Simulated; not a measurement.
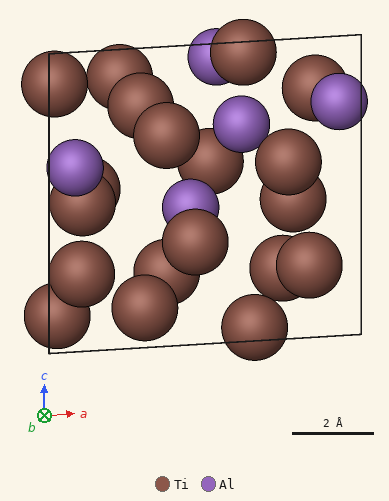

Starting frame of a dynamics run of an amorphous cell of composition Ti$_{19}$Al$_{5}$ (24 atoms in the cell). A spheres-only model of the simulation cell, seen along the b axis.

The calculation used DFT PBE, scalar-relativistic, plane waves, PAW.

Input file:
```yaml
crystal:
  lattice:
    - [7.766553, -0.128644, 0.232017]
    - [-0.128644, 7.669709, 0.030364]
    - [0.232017, 0.030364, 7.436665]
  atoms:
    - { symbol: Ti, position: [0.8334236734, 0.3432222196, 0.2415766584] }
    - { symbol: Ti, position: [0.4683278273, 0.1733575374, 0.3420249062] }
    - { symbol: Ti, position: [0.8522749388, 0.9127739068, 0.8315886975] }
    - { symbol: Ti, position: [0.3764138275, 0.2499798872, 0.7033893449] }
    - { symbol: Ti, position: [0.0262361065, 0.6846642673, 0.1244648719] }
    - { symbol: Ti, position: [0.1047411749, 0.0834993569, 0.2582872818] }
    - { symbol: Ti, position: [0.6221745009, 0.2176591064, 0.9653800917] }
    - { symbol: Ti, position: [0.3068723505, 0.4141729391, 0.1327482397] }
    - { symbol: Ti, position: [0.0177019922, 0.2902238971, 0.8979749448] }
    - { symbol: Ti, position: [0.7816746073, 0.6446684719, 0.4657141527] }
    - { symbol: Ti, position: [0.1221355946, 0.8022061426, 0.5407772387] }
    - { symbol: Ti, position: [0.5166449889, 0.8836084971, 0.608504164] }
    - { symbol: Ti, position: [0.2262042236, 0.9630825222, 0.9066445501] }
    - { symbol: Ti, position: [0.3769395301, 0.7907039008, 0.247389843] }
    - { symbol: Ti, position: [0.7485828991, 0.9484992518, 0.2369998253] }
    - { symbol: Ti, position: [0.1074839218, 0.4252146514, 0.4956439678] }
    - { symbol: Ti, position: [0.7665754028, 0.2077832487, 0.5902559898] }
    - { symbol: Ti, position: [0.2935578767, 0.6028638672, 0.8075231138] }
    - { symbol: Ti, position: [0.6584111084, 0.6038519911, 0.0450842551] }
    - { symbol: Al, position: [0.4535789695, 0.5147041105, 0.4587470694] }
    - { symbol: Al, position: [0.9291086601, 0.5870167549, 0.7814543705] }
    - { symbol: Al, position: [0.0836618946, 0.1056156273, 0.6142616834] }
    - { symbol: Al, position: [0.6162441482, 0.495315244, 0.7258632058] }
    - { symbol: Al, position: [0.5355830286, 0.8931168521, 0.9555634995] }
  symmetry: { detect: false }
basis:
  ecutwfc: 320
  xc_grid: 1
kpoints:
  mp_grid: { grid: [1, 1, 1], shift: [0.25, 0.25, 0.25] }
hamiltonian:
  xc: pbe
scf:
  occupations: { method: fermi_dirac, width: 0.2163 }
  lower_state_search: "off"
  convergence: { dr2_threshold: 1.0e-05 }
output:
  forces: true
  stress: true
md:
  timestep: 3.0
  n_steps: 24
  ensemble: nvt_langevin
  friction: 0.03
  temperature: 2510.0
  initial_velocities: maxwell_boltzmann
  seed: 3858
```

Command:
```bash
dft run input.yaml --threads 2 --pin off --max-ram 5120MiB --backend cpu --events-out ev --progress --plain --runs-dir out
```

### Predict how the run goes.

The mean temperature in the second half is 2431 K (standard deviation 216 K). The potential energy still changes at the end, so equilibrium isn't shown. The potential energy in the second half lies on average 108 meV per atom above the first frame. The mean pressure there is 1.9 GPa. Root-mean-square distances from the starting positions over the second half, with the common drift of all atoms taken out: Ti 0.40 Å, Al 0.33 Å. The run lasts only 72 fs, too short to tell vibration from diffusion.

Along the run:

```
time (fs)  potential energy (meV/atom)  T (K)  p (GPa)
      0.0                          0.0   2405      0.2
      6.0                          0.2   2240      0.1
     12.0                         30.2   2129      0.5
     18.0                         63.1   2062      1.1
     24.0                         65.1   2106      1.1
     30.0                         63.1   2685      1.6
     36.0                         71.4   2722      1.8
     42.0                         92.4   2389      1.9
     48.0                         95.4   2266      1.8
     54.0                         90.3   2275      1.5
     60.0                        105.7   2623      1.9
     66.0                        138.9   2397      2.2
     72.0                        164.5   2056      2.2
```

The paths of the atoms:

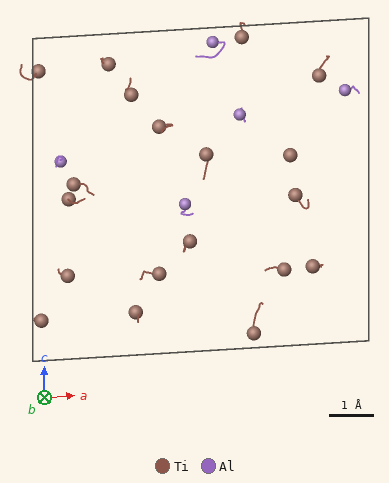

Limits of the set-up: the k-point mesh may be coarse for a cell with partly filled bands; the cutoff lies below the recommended one; the periodic images lie only 7.4 Å apart, so the values are limited by the cell's size.

The run took 3.3 min on 2 threads of Intel(R) Xeon(R) Processor @ 2.50GHz (Skylake/Cascade Lake), with other jobs on the host, peak memory 0.6 GiB.
